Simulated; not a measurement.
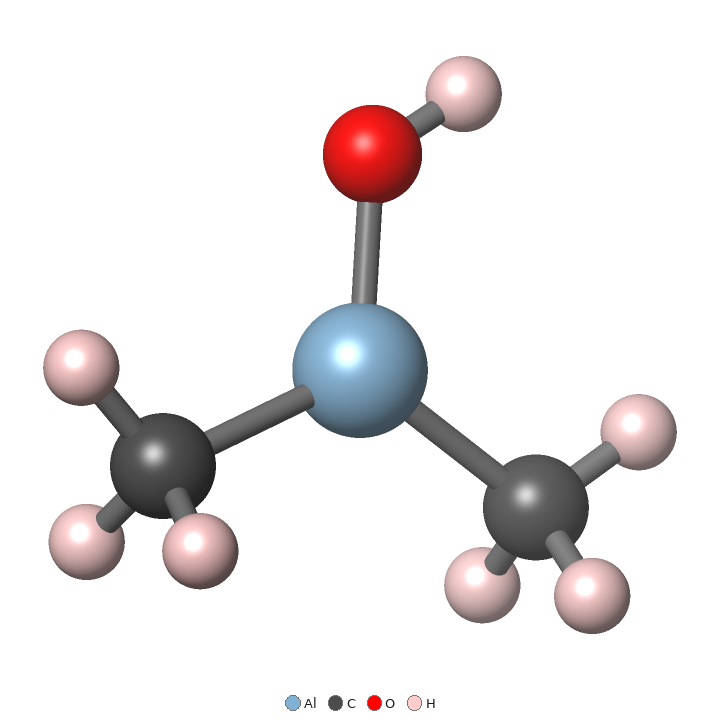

Figure made from data computed with an electronic-structure code.

Rendered structure (ball-and-stick style).

Description:

The molecule is C₂H₇AlO. Coordination: 1 Al trigonal planar; 2 C tetrahedral; 1 O bent.

The PBE0-D4/def2-TZVP run behind this (11 atoms in its input) took 26 s of wall time on 4 threads (processor not recorded). The program was a development build.
